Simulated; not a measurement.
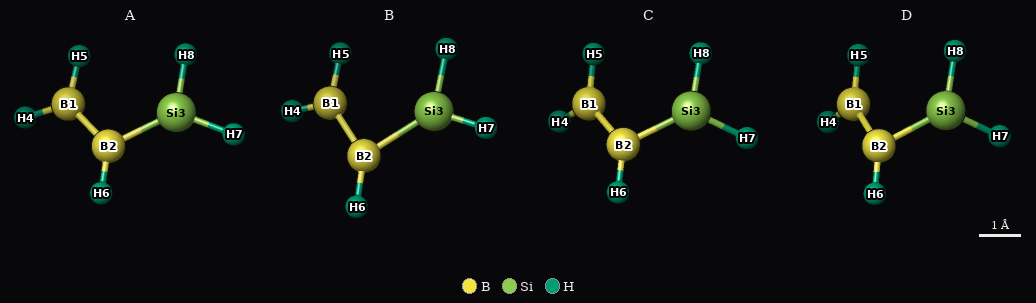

4 geometries from one relaxation of B₂SiH₅ (charge −1), in shuffled order. Style: ball-and-stick. Shown at a tilt.

All numbers below come from an electronic-structure code, RKS PBE-D4/def2-SVPD. (force threshold 0.03 eV/Å; at most 250 steps)

### Put them in the order of the run, from the start to the converged end.

B, A, C, D. They are steps 0, 4, 7, 13, at +188.6 kJ/mol, +9.37 kJ/mol, +5.20 kJ/mol relative to the last. The energy falls by 188.6 kJ/mol in 13 geometry steps. The largest force component goes from 6.2 to 0.02 eV/Å. H4 moves most after the best rigid fit: 0.83 Å. Largest moves by element: H 0.83 Å, B 0.45 Å, Si 0.17 Å. Some distances before and after: B1–H4 1.008 → 1.236 Å, B2–Si3 2.063 → 1.901 Å, Si3–H8 1.643 → 1.514 Å, Si3–H7 1.411 → 1.538 Å. Bond angles that change, for instance: B2–B1–H5 137.3° → 126.7°, H4–B1–H5 107.3° → 113.7°, B1–B2–H6 141.0° → 135.5°.

Run time: the run behind this (8 atoms in its input) took 17 s on 2 threads of Intel Xeon 6975P-C. Launch command: `dft run in.yaml --threads 2 --pin off --events-out ev --progress --plain --max-ram 4352MiB`. The host was shared, and the program was a development build.
